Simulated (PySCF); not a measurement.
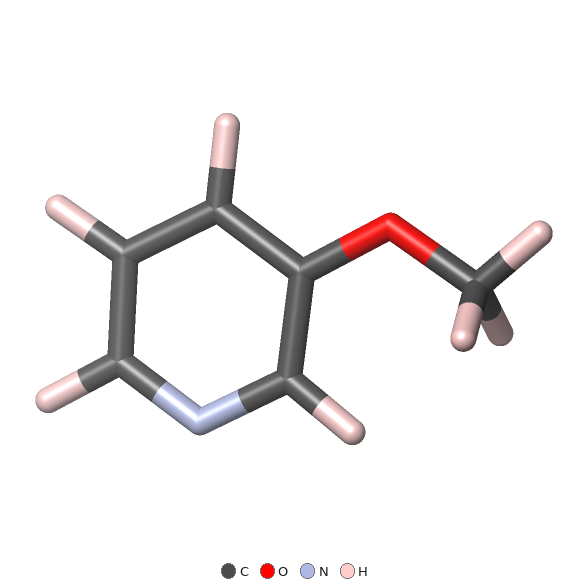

Description:

The molecule is C6H7NO. As SMILES it reads `COc1cccnc1`. Independent rings (smallest set): 1 of 6 members, 1 of them aromatic. Among its groups: ether. This geometry has Cs symmetry. Coordination: 1 C tetrahedral; 1 O bent; 5 C trigonal planar; 1 N bent.

More results for the same structure follow; atom numbers are the same in all pictures, views and colours differ. Computed geometry: PBE0-D3(BJ)/def2-SVP optimisation. No frequency run is at hand to confirm it as a minimum.

**Electronic properties**

No frequency run is at hand to confirm it as a minimum. Properties computed with CAM-B3LYP/def2-SVPD, gas phase (PySCF 2.14.0). Excitations: vertical, linear response.

Computed properties:

- dipole moment: 1.84 D
- HOMO energy (Kohn–Sham orbital): −8.05 eV
- LUMO energy (Kohn–Sham orbital): 0.26 eV
- HOMO–LUMO gap: 8.31 eV
- mean static polarisability: 80.5 bohr³
- lowest vertical singlet excitation: 5.00 eV
- its oscillator strength: 0.004
- brightest of the 6 lowest singlets: 7.08 eV
- its oscillator strength: 0.48

**Quadrupole coupling**

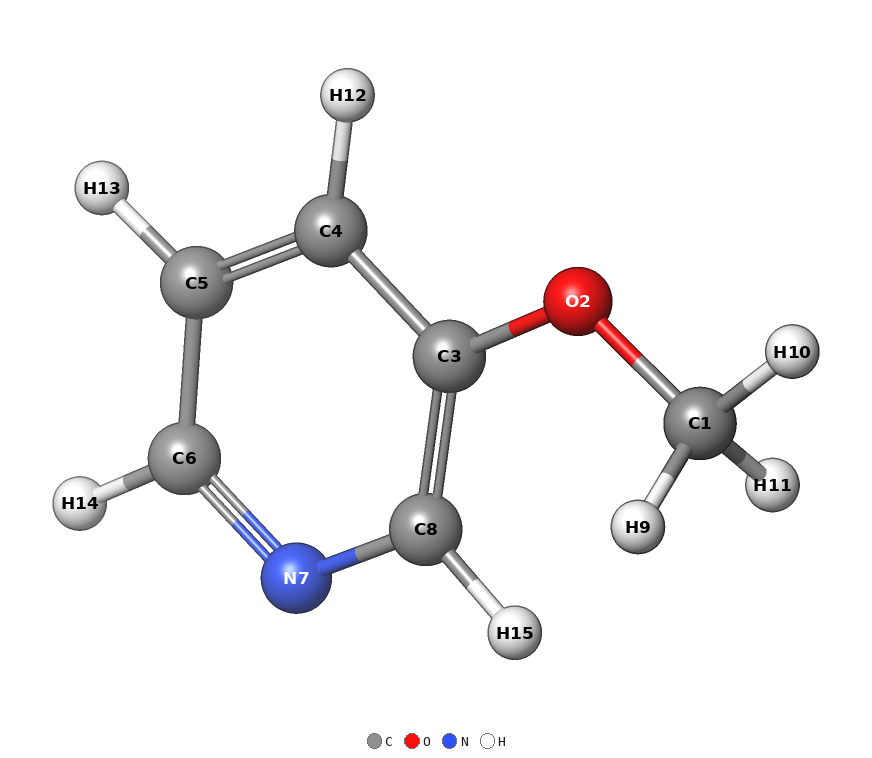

No frequency run is at hand to confirm it as a minimum. Electric field gradients from the ground-state density, PBE0/pcSseg-1 in acetone (IEF-PCM) (PySCF 2.14.0), non-relativistic apart from any core potentials.

Give the largest field-gradient component, the quadrupole coupling constant and the asymmetry for 17O at O2 (Q = −25.6 mb), 14N at N7 (Q = 20.44 mb), 2H at H9 (Q = 2.86 mb), 2H at H10 (Q = 2.86 mb).

```json
{"atom": "O2", "V_zz (a.u.)": "1.895", "e²qQ/h (MHz)": "−11.40", "η": "0.66"}
{"atom": "N7", "V_zz (a.u.)": "−1.112", "e²qQ/h (MHz)": "−5.34", "η": "0.35"}
{"atom": "H9", "V_zz (a.u.)": "0.272", "e²qQ/h (MHz)": "0.183", "η": "0.08"}
{"atom": "H10", "V_zz (a.u.)": "0.287", "e²qQ/h (MHz)": "0.193", "η": "0.08"}
```

**NMR shielding**

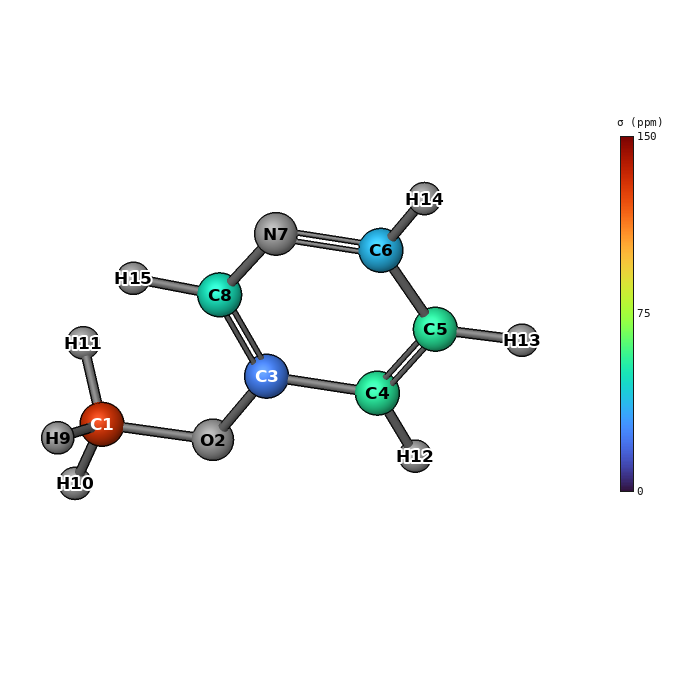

Atoms are coloured by their isotropic NMR shieldings (C only, the others grey). No frequency run is at hand to confirm it as a minimum. Level of theory: GIAO PBE0/pcSseg-1 NMR shielding, non-relativistic, IEF-PCM benzene (PySCF 2.14.0).

Give the isotropic NMR shieldings of the C atoms atom by atom.

```json
{"atom": "C1", "σ (ppm)": "129.9"}
{"atom": "C3", "σ (ppm)": "24.5"}
{"atom": "C4", "σ (ppm)": "54.8"}
{"atom": "C5", "σ (ppm)": "54.9"}
{"atom": "C6", "σ (ppm)": "37.1"}
{"atom": "C8", "σ (ppm)": "48.7"}
```

Wall time of the runs with 15 atoms in the input: PBE0/pcSseg-1 NMR shielding (2 runs), 45 to 55 s each; TDDFT CAM-B3LYP/def2-SVPD, 1.8 min; PBE0-D3(BJ)/def2-SVP geometry optimisation, 1.8 min. They ran on one thread (processor not recorded). The times give a sense of scale, and aren't a controlled comparison.
